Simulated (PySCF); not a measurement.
# SiF₄: electronic excitations at several levels of theory, part 2 of 2

PySCF 2.14.0. Atoms count from 0. Earlier steps stand in the parts before.

## 10. TDDFT and polarisability: PBE0/def2-TZVPD

What the job is given:

```
{"job": {"kind": "uv", "xc": "PBE0", "basis": "def2-TZVPD"}, "charge": 0, "multiplicity": 1}
F     -1.292355     0.078328    -0.909073
Si     0.002077     0.027383     0.005938
F      1.249322    -0.430203    -0.860640
F      0.279121     1.467820     0.609970
F     -0.229731    -1.009551     1.183407
```

Method: TDDFT PBE0/def2-TZVPD, vertical, gas phase, core orbitals frozen in the response.

What it wrote:

```text
coarse grid: 5968 points
cycle   1  E = -688.6879202125  dE =  5.118e-01  |g| = 9.556e-01  |ddm| = 2.074e+00
cycle   2  E = -688.5452146717  dE =  1.427e-01  |g| = 1.413e+00  |ddm| = 1.298e+00
cycle   3  E = -688.8234817892  dE = -2.783e-01  |g| = 2.265e-02  |ddm| = 7.705e-01
cycle   4  E = -688.8235370543  dE = -5.527e-05  |g| = 8.471e-03  |ddm| = 2.724e-02
cycle   5  E = -688.8235458034  dE = -8.749e-06  |g| = 5.315e-04  |ddm| = 5.059e-03
final grid: 58344 points
cycle   6  E = -688.8369792418  dE = -4.690e-05  |g| = 2.868e-03  |ddm| = 1.862e-02
cycle   7  E = -688.8369784578  dE =  7.840e-07  |g| = 3.634e-03  |ddm| = 2.742e-03
cycle   8  E = -688.8369802158  dE = -1.758e-06  |g| = 2.626e-04  |ddm| = 1.778e-03
cycle   9  E = -688.8369802236  dE = -7.828e-09  |g| = 1.080e-04  |ddm| = 1.341e-04
cycle  10  E = -688.8369802251  dE = -1.497e-09  |g| = 2.806e-05  |ddm| = 5.703e-05
cycle  11  E = -688.8369802252  dE = -1.035e-10  |g| = 1.904e-06  |ddm| = 1.108e-05
converged SCF energy = -688.8369802252

Static polarisability (au): isotropic 23.223, principal 23.200 23.231 23.239

Singlet excitations
state   eV       nm        f      main configurations
  1  10.6354    116.6   0.00000   H->L 0.95
  2  10.6381    116.5   0.00000   H-1->L 0.84, H-2->L 0.11
  3  10.6385    116.5   0.00000   H-2->L 0.84, H-1->L 0.12
  4  11.7484    105.5   0.18333   H-3->L 0.96
  5  11.7506    105.5   0.18329   H-4->L 0.96
  6  11.7525    105.5   0.18378   H-5->L 0.96
  7  11.7722    105.3   0.00016   H-6->L 0.92
  8  11.7779    105.3   0.00030   H-7->L 0.92
  9  12.6987     97.6   0.00000   H-2->L+3 0.20, H-1->L+2 0.20, H->L+1 0.16
 10  12.7695     97.1   0.00001   H-1->L+1 0.42, H->L+2 0.36

Triplet excitations (Tamm-Dancoff, eV): 10.3372 10.3399 10.3404 11.1726
```

Run time: 16 s. Hardware: 1 thread of Arm Neoverse V2, shared host; peak memory 0.73 GiB.

This run: HOMO -12.81 eV, LUMO -0.58 eV; lowest singlet 10.64 eV.

## 11. TDDFT and polarisability: PBE0/6-31+G*

What the job is given:

```
{"job": {"kind": "uv", "xc": "PBE0", "basis": "6-31+G*"}, "charge": 0, "multiplicity": 1}
F     -1.292355     0.078328    -0.909073
Si     0.002077     0.027383     0.005938
F      1.249322    -0.430203    -0.860640
F      0.279121     1.467820     0.609970
F     -0.229731    -1.009551     1.183407
```

With the program's defaults for keys left out, this is: TDDFT PBE0/6-31+G*, vertical, gas phase, core orbitals frozen in the response.

What it wrote:

```text
coarse grid: 5968 points
cycle   1  E = -688.4958080821  dE =  5.211e-01  |g| = 8.349e-01  |ddm| = 2.214e+00
cycle   2  E = -688.3944452395  dE =  1.014e-01  |g| = 1.178e+00  |ddm| = 1.396e+00
cycle   3  E = -688.6128073669  dE = -2.184e-01  |g| = 2.980e-02  |ddm| = 7.708e-01
cycle   4  E = -688.6129628420  dE = -1.555e-04  |g| = 5.194e-03  |ddm| = 2.873e-02
cycle   5  E = -688.6129686087  dE = -5.767e-06  |g| = 2.716e-04  |ddm| = 5.418e-03
final grid: 58344 points
cycle   6  E = -688.6200145634  dE = -1.147e-05  |g| = 1.986e-03  |ddm| = 1.250e-02
cycle   7  E = -688.6200141020  dE =  4.614e-07  |g| = 2.704e-03  |ddm| = 2.704e-03
cycle   8  E = -688.6200152153  dE = -1.113e-06  |g| = 7.623e-05  |ddm| = 1.542e-03
cycle   9  E = -688.6200152155  dE = -1.705e-10  |g| = 7.328e-05  |ddm| = 9.688e-05
cycle  10  E = -688.6200152163  dE = -8.047e-10  |g| = 1.648e-05  |ddm| = 4.890e-05
converged SCF energy = -688.6200152163

Static polarisability (au): isotropic 20.373, principal 20.343 20.382 20.393

Singlet excitations
state   eV       nm        f      main configurations
  1  10.6029    116.9   0.00000   H->L 0.94
  2  10.6054    116.9   0.00000   H-1->L 0.91
  3  10.6059    116.9   0.00000   H-2->L 0.93
  4  11.7362    105.6   0.19034   H-3->L 0.96
  5  11.7383    105.6   0.18913   H-4->L 0.96
  6  11.7405    105.6   0.19101   H-5->L 0.96
  7  11.7458    105.6   0.00136   H-6->L 0.91
  8  11.7514    105.5   0.00159   H-7->L 0.91
  9  12.5853     98.5   0.00000   H-2->L+3 0.22, H-1->L+2 0.20, H->L+1 0.18
 10  12.6413     98.1   0.00001   H-1->L+1 0.44, H->L+2 0.37

Triplet excitations (Tamm-Dancoff, eV): 10.2854 10.2877 10.2883 11.1184
```

Run time: 5 s. Hardware: 1 thread of Arm Neoverse V2, shared host; peak memory 0.48 GiB.

In short: HOMO -12.88 eV, LUMO -0.64 eV; lowest singlet 10.60 eV.

## 12. Comparing the runs: electronic excitations

Excitations and ground-state properties, with basis size and wall time:

```
              run  lowest singlet (eV)  brightest (eV)      f  gap (eV)  α (Å³)  μ (D)  functions   time
wB97X-D/def2-SVPD                11.17           12.29  0.226     16.23    3.39   0.01        116   24 s
LC-wPBE/def2-SVPD                11.31           12.47  0.259     17.21    3.41   0.01        116   30 s
      PBE0/6-31G*                10.90           12.14  0.175     12.81    2.50   0.01         74  3.6 s
    PBE0/def2-SVP                11.07           12.29  0.167     12.97    2.34   0.01         74  3.5 s
   PBE0/def2-TZVP                11.08           12.28  0.185     12.97    3.03   0.01        161   11 s
 PBE0/aug-cc-pVDZ                10.52           11.60  0.184     12.14    3.37   0.01        119  7.7 s
 PBE0/aug-cc-pVTZ                10.61           11.70  0.184     12.21    3.43   0.01        234   20 s
  PBE0/def2-TZVPD                10.64           11.75  0.184     12.23    3.44   0.01        203   16 s
     PBE0/6-31+G*                10.60           11.74  0.191     12.23    3.02   0.01         94    5 s
```

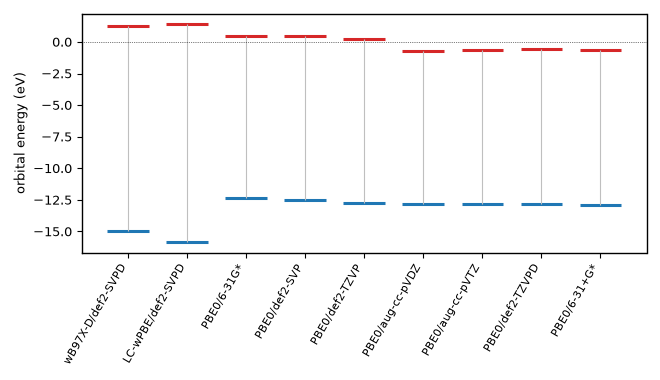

HOMO (blue) and LUMO (red) run by run.

## 13. Outcome

What follows sums up all 2 parts.

| quantity | value |
| --- | --- |
| point group | Td |
| rotational constants (main isotopes) | 3.97, 3.97, 3.96 GHz |
| lowest singlet (wB97X-D/def2-SVPD) | 11.17 eV (111 nm), f = 0.000 |
| brightest single state of those computed | state 8, 12.29 eV, f = 0.226 |
| lowest triplet | 10.85 eV |
| range of the lowest singlet | 10.52 to 11.31 eV |

What this shows: Single values in the summary come from the first run of each kind that ended normally (wB97X-D/def2-SVPD), which need not be the best level. Relaxing lowered the energy by 0.095 eV in 10 steps; the close pair that moved most is F0–Si1, from 1.542 to 1.586 Å. No frequency check was run at this level, so the end point may be a saddle. The lowest singlet, at 11.17 eV, is HOMO→LUMO 0.84 and is dark; of the 10 states computed, the strongest absorption comes from states 6 to 8 together at 12.29 eV. The lowest triplet lies 0.32 eV below the lowest singlet (triplets in Tamm-Dancoff, singlets in full TDDFT). The lowest singlet runs from 10.52 eV (PBE0/aug-cc-pVDZ) to 11.31 eV (LC-wPBE/def2-SVPD), while the orbital gap spans 12.14 to 17.21 eV. The lowest state need not be the same one in every run.
